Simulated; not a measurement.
# CH$_{5}$FMoO$_{4}$ (SMILES C[O][Mo](=[O])([OH])([OH])[F]): what the fields show

Input file:

```
crystal:
  periodic: [false, false, false]
  atoms:
    - {symbol: C, position_ang: [0.733554, -0.897436, 1.782098]}
    - {symbol: O, position_ang: [0.683181, 0.226438, 0.951504]}
    - {symbol: Mo, position_ang: [0.084866, 0.631462, -0.738894]}
    - {symbol: O, position_ang: [1.274476, 1.574272, -1.405556]}
    - {symbol: O, position_ang: [-1.163498, 0.196232, -2.112457]}
    - {symbol: O, position_ang: [-1.250099, 1.820449, -0.202612]}
    - {symbol: F, position_ang: [0.601176, -1.157948, -1.128928]}
    - {symbol: H, position_ang: [0.899673, -1.789320, 1.168303]}
    - {symbol: H, position_ang: [1.558293, -0.777861, 2.487246]}
    - {symbol: H, position_ang: [-0.205017, -1.006104, 2.333576]}
    - {symbol: H, position_ang: [-1.001524, -0.653703, -2.532746]}
    - {symbol: H, position_ang: [-2.138181, 1.778320, -0.567433]}
basis:
  gaussian: {orbitals: def2-TZVPP}
hamiltonian: {xc: pbe0, dispersion: d4}
output: {orbitals: {seedname: orbitals}}
```

Run with:

```sh
dft run in.yaml --threads 4 --pin off --events-out ev --progress --plain --max-ram 11315MiB
```

Geometry: PBE0-D4/def2-TZVP; core potentials replace the inner electrons of Mo.

Computed with RKS PBE0-D4/def2-TZVPP.

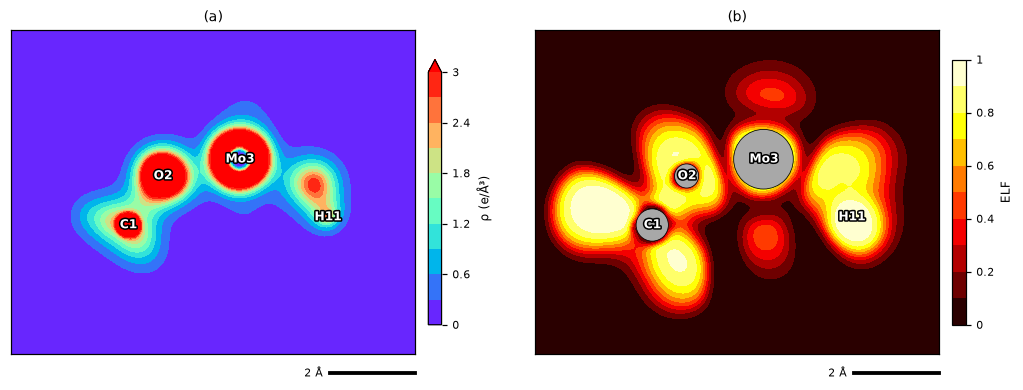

Figure 1. (a) electron density; (b) ELF on the plane of atoms C1, O2 and Mo3. Grey discs cover the atomic cores in the ELF map.

### Describe what can be read from this map.

The section cuts through C, O, Mo and H sites. C–O (1.40 Å): the density is about 2.1 e/Å³ at the midpoint, with its minimum of 1.7 e/Å³ about 0.5 Å from C; the ELF peaks at about 0.90 between the atoms: a shared but strongly polarised pair. Mo–O (1.84 Å): ρ at the midpoint is about 1.2 e/Å³; the ELF peaks at about 0.85 in the valence shell of O, 0.5 Å from its nucleus, and drops to about 0.25 between the two atoms.

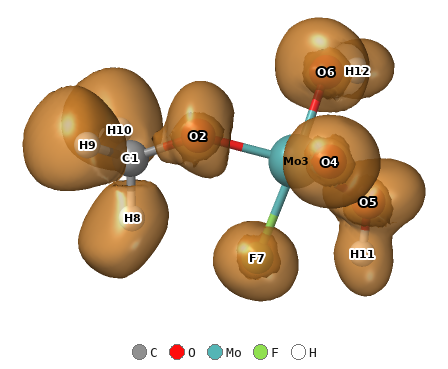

Figure 2. Isosurface of the ELF at 0.75 (orange), seen at a tilt. Only the valence region is drawn (cores and ρ < 0.01 e/Å³ removed).

### What do the ELF domains correspond to?

The surface consists of one region around a hydrogen nucleus, one region on O in which the atom's valence shell and bonds are merged, one region wrapped around F (its valence shell), one region wrapped around O (its valence shell), one joined region spread over several atoms (C, H), in which their bonds and any lone pairs are merged and two joined regions spread over several atoms (H, O), in which their bonds and any lone pairs are merged. Along the contacts the grid gives the following. Mo–O (1.66 Å): the ELF peaks at about 0.80 in the valence shell of O, 0.5 Å from its nucleus, and drops to about 0.40 between the two atoms.

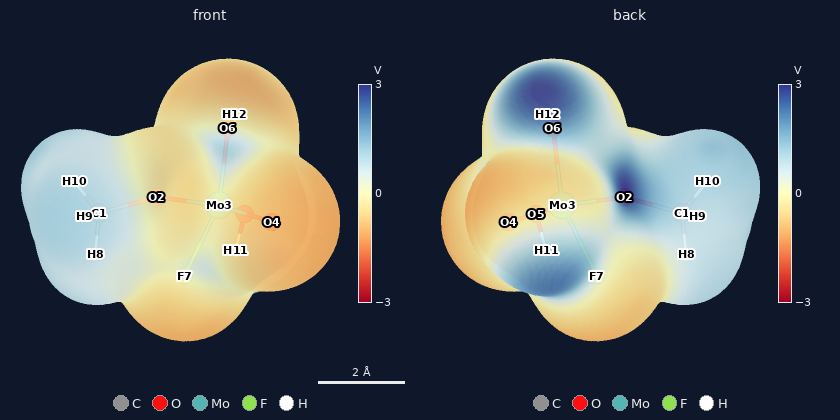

Figure 3. The molecular electrostatic potential painted on the density surface at 0.002 e/bohr³, seen from the front and from behind; red is negative and blue positive.

### Where is the surface potential most negative and most positive?

The most negative region (about −1.1 V) lies over O4 and O5, the most positive (about +2.8 V) over Mo3 and H12.

The PBE0-D4/def2-TZVPP single point behind this (12 atoms in its input) needed 5.5 s on 4 threads of virtual AMD Turin. The host was shared with other jobs. The program was a development build.
